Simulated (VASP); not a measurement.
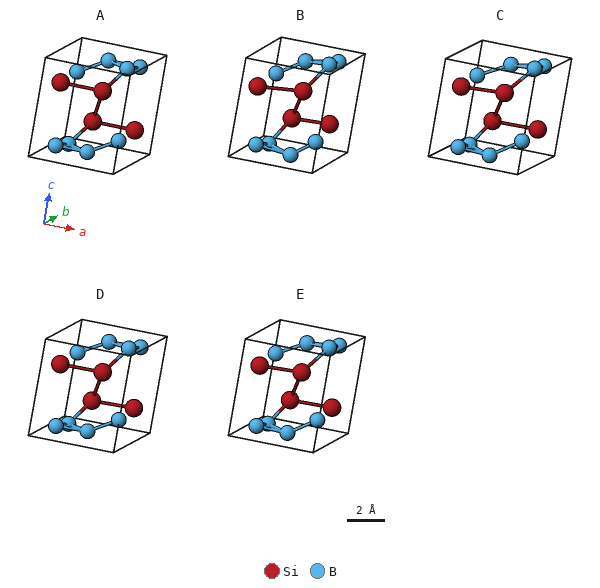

5 geometries from one relaxation of a crystal of SiB$_{2}$ (a generated structure, set up in P1), in shuffled order. A ball-and-stick model of the cell of the calculation, reduced to other axes, seen slightly off an axis. Lengths and directions refer to the drawn axes.

The run lets cell and atoms move.

These are results of Kohn-Sham DFT of a periodic cell, PBE, VASP PAW PBE potentials, recommended (VASP 6.6.1), not measurements. (plane-wave cutoff 520 eV; k-point mesh 5 × 5 × 5; occupations gaussian; smearing width 0.15 eV; no spin polarisation)

Put them in the order of the run, from the start to the converged end.

Answer. B, C, E, D, A. They are steps 0, 1, 3, 7, 24, at +3.370 eV per cell of the calculation, +1.777 eV per cell of the calculation, +0.509 eV per cell of the calculation, +0.112 eV per cell of the calculation relative to the last. A Si atom moves most relative to the cell: 0.33 Å along [3 0 −2]. Largest moves by element: Si 0.33 Å, B 0.31 Å. Cell: a 4.745 → 4.814 Å (+1.5 %), b 5.603 → 5.608 Å (+0.1 %), c 5.713 → 5.718 Å (+0.1 %), α 60.7° → 61.6°, β 89.3° → 90.0°, γ 65.9° → 64.6°. Volume +0.9 %. Some distances before and after: Si–Si 3.060 → 3.410 Å, B–Si 2.527 → 2.204 Å, B–Si 2.436 → 2.131 Å, B–Si 2.493 → 2.199 Å. Among the angles between lasting bonds that change: Si–B–B 136.1° → 155.3°, Si–Si–B 158.0° → 138.9°, Si–B–B 126.8° → 107.8°. Within 0.06 Å the space group is P1 at the start and C2/m at the end; at a tighter tolerance it can be lower. The energy falls by 3.370 eV per cell of the calculation in 24 geometry steps. The largest force component goes from 5 to 0.018 eV/Å. The pressure goes from 12.95 to 0.05 GPa.

Run time: the PBE cell relaxation behind this (12 atoms in its input) took 4.2 min on 2 MPI ranks of Intel Xeon 6975P-C (Granite Rapids). Launch command: `mpirun -np 2 vasp_std > vasp.out`. The host was shared, so the time is rough.
